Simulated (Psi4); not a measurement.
# A workflow on SiH4O2 (SMILES O[SiH2]O), part 2 of 2

Psi4 1.11. The steps go on from the part before.

### Step 5. The doublet anion: the energy at UPBE0/def2-SVPD (density fitting) (run 4)

The input, h4o2si.xyz:

```xyz
7
H4O2Si
O     -1.404857    -0.247494    -0.365856
Si     0.052591     0.431891     0.081047
O      1.291837    -0.680523     0.191726
H     -1.482190    -0.626049    -1.244549
H      0.535732     1.397285    -0.939476
H     -0.237396     1.052592     1.399196
H      1.240942    -1.354976     0.872834
```

The input, h4o2si.py:

```python
import psi4

psi4.set_memory('1600 MB')
psi4.set_num_threads(1)
psi4.set_output_file('run.log', False)

with open('h4o2si.xyz') as f:
    atoms = ''.join(f.readlines()[2:])
m = psi4.geometry('-1 2\n' + atoms + 'symmetry c1')

psi4.set_options({
    'basis': 'def2-SVPD',
    'reference': 'uks',
})

e_tot, wfn = psi4.energy("pbe0", molecule=m, return_wfn=True)
print(f'pbe0 energy: {e_tot:.10f} Eh')
for k, v in sorted(psi4.core.scalar_variables().items()):
    print(f'{k:45s} {v:18.10f}')
```

Started as:

```bash
$ python h4o2si.py
```

run.log:

```text
[...]
  Running in c1 symmetry.
[...]
  Nuclear repulsion =  118.856349406775863
[...]
  Multiplicity = 2
[...]
  Nalpha       = 18
  Nbeta        = 17
[...]
    Number of basis functions: 102
[...]
   @DF-UKS iter   1:  -441.46963496995039   -7.42281e-02   9.51612e-03 ADIIS/DIIS
[...]
   @DF-UKS iter  10:  -441.90430435057715   -4.53754e-08   3.52570e-07 DIIS
[...]
   @S^2 Observed:                7.505193190E-01
[...]
    Orbital Energies [Eh]
    ---------------------
    Alpha Occupied:
       1A    -66.125353     2A    -19.045548     3A    -19.045525
       4A     -5.203763     5A     -3.543120     6A     -3.541685
       7A     -3.540698     8A     -0.853697     9A     -0.835449
      10A     -0.426000    11A     -0.368892    12A     -0.278401
      13A     -0.243928    14A     -0.235799    15A     -0.178084
      16A     -0.172717    17A     -0.160922    18A      0.093519
    Alpha Virtual:
      19A      0.150673    20A      0.172518    21A      0.194341
      22A      0.201611    23A      0.223418    24A      0.239483
      25A      0.246195    26A      0.255193    27A      0.280852
[...]
  @DF-UKS Final Energy:  -441.90430435057715
   => Energetics <=
    Nuclear Repulsion Energy =            118.8563494067758626
    One-Electron Energy =                -852.8301200340204105
    Two-Electron Energy =                 321.9404767115042887
    DFT Exchange-Correlation Energy =     -29.8710104348368795
    Empirical Dispersion Energy =           0.0000000000000000
    VV10 Nonlocal Energy =                  0.0000000000000000
    Total Energy =                       -441.9043043505771493
[...]
 Multipole Moments:
 ------------------------------------------------------------------------------------
     Multipole            Electronic (a.u.)      Nuclear  (a.u.)        Total (a.u.)
 ------------------------------------------------------------------------------------
 L = 1.  Multiply by 2.5417464519 to convert [e a0] to [Debye]
 Dipole X            :          0.0839763            0.0705990            0.1545753
 Dipole Y            :          0.6902515            0.5796792            1.2699307
 Dipole Z            :          0.1294848            0.1087827            0.2382675
 Magnitude           :                                                    1.3013028
[...]
```

The script printed:

```text
pbe0 energy: -441.9043043506 Eh
CURRENT ENERGY                                   -441.9043043506
CURRENT REFERENCE ENERGY                         -441.9043043506
DD SOLVATION ENERGY                                 0.0000000000
DFT FUNCTIONAL TOTAL ENERGY                      -441.9043043506
DFT TOTAL ENERGY                                 -441.9043043506
DFT VV10 ENERGY                                     0.0000000000
DFT XC ENERGY                                     -29.8710104348
GRID ELECTRONS ALPHA                               17.9999942226
GRID ELECTRONS BETA                                16.9999950051
GRID ELECTRONS TOTAL                               34.9999892276
NUCLEAR REPULSION ENERGY                          118.8563494068
ONE-ELECTRON ENERGY                              -852.8301200340
PCM POLARIZATION ENERGY                             0.0000000000
PE ENERGY                                           0.0000000000
SCF ITERATION ENERGY                             -441.9043043506
SCF ITERATIONS                                     10.0000000000
SCF TOTAL ENERGY                                 -441.9043043506
TWO-ELECTRON ENERGY                               321.9404767115
XC GRID RADIAL POINTS                              75.0000000000
XC GRID SPHERICAL POINTS                          302.0000000000
XC GRID TOTAL POINTS                           153046.0000000000
```

It took 14 s on 1 thread of AMD EPYC 7R43 (Zen 3), shared host; peak memory 0.64 GiB.

### Step 6. The doublet anion: a geometry optimisation at UPBE0/def2-SVPD (density fitting) (run 5)

The input, calc.in:

```
memory 1600 mb

molecule {
  -1 2
  O
  Si 1 1.668964
  O 2 1.668965 1 113.25684
  H 1 0.959888 2 118.42541 3 -65.8714
  H 2 1.485556 1 111.38259 4 50.58763
  H 2 1.485557 5 113.67264 3 121.12035
  H 3 0.959888 2 118.42539 5 173.23406
  units angstrom
  symmetry c1
}

set reference uks
set geom_maxiter 50

opt('pbe0/def2-SVPD')
```

Started as:

```bash
$ psi4 calc.in calc.out -n 1
```

calc.out:

```text
[...]
  Running in c1 symmetry.
[...]
  Nuclear repulsion =  118.856364585122108
[...]
  Multiplicity = 2
[...]
  Nalpha       = 18
  Nbeta        = 17
[...]
    Number of basis functions: 102
[...]
   @DF-UKS iter   1:  -441.46963493638549   -7.42277e-02   9.51612e-03 DIIS/ADIIS
[...]
   @DF-UKS iter   8:  -441.90924388431932   -1.04592e-11   8.90934e-09 DIIS
[...]
   @S^2 Observed:                7.503955546E-01
[...]
  @DF-UKS Final Energy:  -441.90924388431932
   => Energetics <=
    Nuclear Repulsion Energy =            118.3578715933546306
    One-Electron Energy =                -851.7409199557564534
    Two-Electron Energy =                 321.3356352460365315
    DFT Exchange-Correlation Energy =     -29.8618307679540074
    Empirical Dispersion Energy =           0.0000000000000000
    VV10 Nonlocal Energy =                  0.0000000000000000
    Total Energy =                       -441.9092438843193236
[...]
 Multipole Moments:
 ------------------------------------------------------------------------------------
     Multipole            Electronic (a.u.)      Nuclear  (a.u.)        Total (a.u.)
 ------------------------------------------------------------------------------------
 L = 1.  Multiply by 2.5417464519 to convert [e a0] to [Debye]
 Dipole X            :         -0.0000011            0.0000012            0.0000001
 Dipole Y            :          0.9644151            0.1902264            1.1546415
 Dipole Z            :          0.5611532            0.1106845            0.6718377
 Magnitude           :                                                    1.3358754
[...]
  -Total Gradient:
     Atom            X                  Y                   Z
    ------   -----------------  -----------------  -----------------
       1        0.000004246687    -0.000026130046     0.000035673654
       2        0.000000009339     0.000020430372     0.000011894105
       3       -0.000004257785     0.000018120735    -0.000040342205
       4       -0.000018849165     0.000064759635     0.000018398292
       5       -0.000002441117     0.000020995533     0.000038229698
       6        0.000002436619     0.000043610271    -0.000000630546
       7        0.000018855277     0.000047990432     0.000047200713
[...]
```

Standard output:

```text
Optimizer: Optimization complete!
```

Wall time 2.7 min (1 thread of AMD EPYC 7R43 (Zen 3), shared host); peak memory 0.7 GiB.

The path in brief:

| step | energy from the first frame kept (eV) | largest force (eV/Å) |
| --- | --- | --- |
| 0 | 0.0000 | 1.1116 |
| 1 | -0.0735 | 0.5069 |
| 2 | -0.1050 | 0.1588 |
| 3 | -0.1172 | 0.1293 |
| 4 | -0.1303 | 0.0728 |
| 5 | -0.1332 | 0.0658 |
| 6 | -0.1341 | 0.0254 |
| 7 | -0.1343 | 0.0052 |
| 8 | -0.1344 | 0.0038 |
| 9 | -0.1344 | 0.0038 |
| 10 | -0.1344 | 0.0036 |

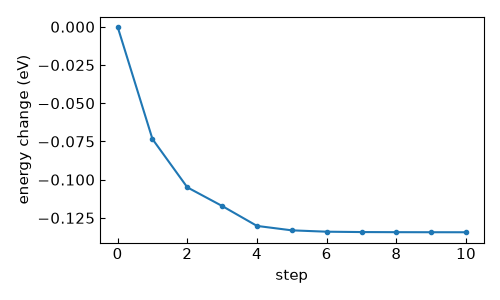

Energy along the run.

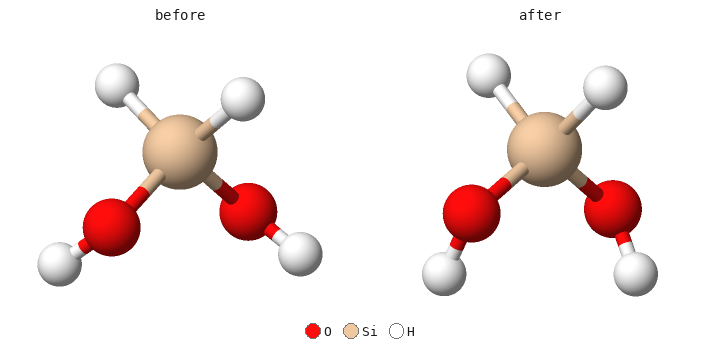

Before and after, at one scale.

After the run. Bond lengths: O1–Si2 1.669 Å, Si2–O3 1.669 Å, O1–H4 0.972 Å, Si2–H5 1.498 Å, Si2–H6 1.498 Å, O3–H7 0.972 Å. Angles: O1–Si2–O3 119.6°, O1–Si2–H5 112.8°, O1–Si2–H6 103.3°, O3–Si2–H5 103.3°, O3–Si2–H6 112.8°, Si2–O1–H4 115.3°, Si2–O3–H7 115.3°, H5–Si2–H6 104.4°.

### Step 7. Summary of results

This closing draws on all 2 parts.

```
                                                               quantity          value
                         run 1, PBE0/def2-SVPD: total energy at the end  -441.95159 Eh
                                   run 1, PBE0/def2-SVPD: dipole moment         0.76 D
                                     run 1, PBE0/def2-SVPD: HOMO energy       -8.99 eV
                                     run 1, PBE0/def2-SVPD: LUMO energy        0.05 eV
                                   run 1, PBE0/def2-SVPD: HOMO–LUMO gap        9.04 eV
                                    doublet cation, run 2: total energy  -441.53403 Eh
              doublet cation, run 2: HOMO energy (highest over α and β)      -15.83 eV
               doublet cation, run 2: LUMO energy (lowest over α and β)      -13.74 eV
                                            doublet cation, run 2: ⟨S²⟩          0.760
                         doublet cation, run 3: total energy at the end  -441.56172 Eh
              doublet cation, run 3: HOMO energy (highest over α and β)      -15.63 eV
               doublet cation, run 3: LUMO energy (lowest over α and β)      -11.95 eV
                                            doublet cation, run 3: ⟨S²⟩          0.760
                                     doublet anion, run 4: total energy  -441.90430 Eh
               doublet anion, run 4: HOMO energy (highest over α and β)        2.54 eV
                doublet anion, run 4: LUMO energy (lowest over α and β)        4.09 eV
                                             doublet anion, run 4: ⟨S²⟩          0.751
                          doublet anion, run 5: total energy at the end  -441.90924 Eh
               doublet anion, run 5: HOMO energy (highest over α and β)        2.30 eV
                doublet anion, run 5: LUMO energy (lowest over α and β)        3.94 eV
                                             doublet anion, run 5: ⟨S²⟩          0.750
 adiabatic electron affinity (to the doublet anion, no zero-point term)      -1.152 eV
adiabatic ionisation energy (to the doublet cation, no zero-point term)      10.609 eV
```

The adiabatic electron affinity (to the doublet anion, no zero-point term) is −1.15 eV (−111 kJ/mol). A negative value puts this state of the anion above the relaxed parent: the electron is not bound at this level, and such a value depends on the basis. The adiabatic ionisation energy (to the doublet cation, no zero-point term) is 10.61 eV (245 kcal/mol). The optimisation (run 1, PBE0/def2-SVPD) took 5 steps and changed the energy by -0.027 eV. The optimisation (doublet cation, run 3) took 14 steps and changed the energy by -0.753 eV. The HOMO (doublet anion, run 4) lies at positive energy, 2.54 eV; only total energies tell whether the electron is bound.
